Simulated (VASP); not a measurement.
# Where the states of TiTe₂ lie

TiTe₂, trigonal, space group P3̄m1 (No. 164), with a = 3.704 Å and c = 6.389 Å. Computed with PBEsol in VASP (12 × 12 × 6 k-points). The cell was relaxed with PBEsol. Zero is the Fermi level.

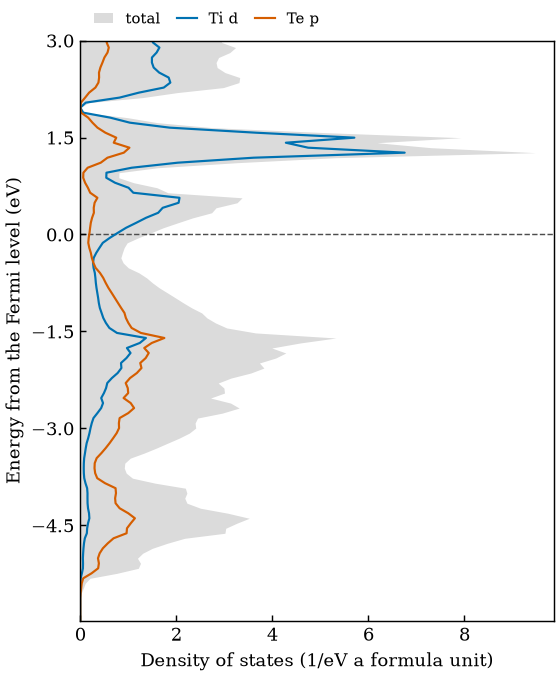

The density of states at the Fermi level is 1.4 per eV and formula unit; within 0.3 eV of it the states are mostly Ti d (about 55 %), then Te p (15 %). By $\gamma = \pi^2 k_B^2 N(E_F)/3$ this means an electronic heat capacity of 3.3 mJ/(mol K²) times the temperature, before electron–phonon coupling raises it. From about −5.5 eV up to zero the filled states follow one another without a break and hold 12 electrons a formula unit; taken together they are mainly Te p (about 35 %). The run's other 12 electrons a formula unit lie deeper. The curves by orbital and the shares of the total count only what lies inside spheres round the atoms; the rest lies between them. The run leaves out spin–orbit coupling, which for Te splits and shifts bands noticeably.

Run time: 36 s on 1 MPI rank of Intel Xeon 6975P-C (Granite Rapids), shared host (VASP, SCF and DOS, PBEsol, TiTe2, 3 atoms, k-mesh 12×12×6, cutoff 400 eV).
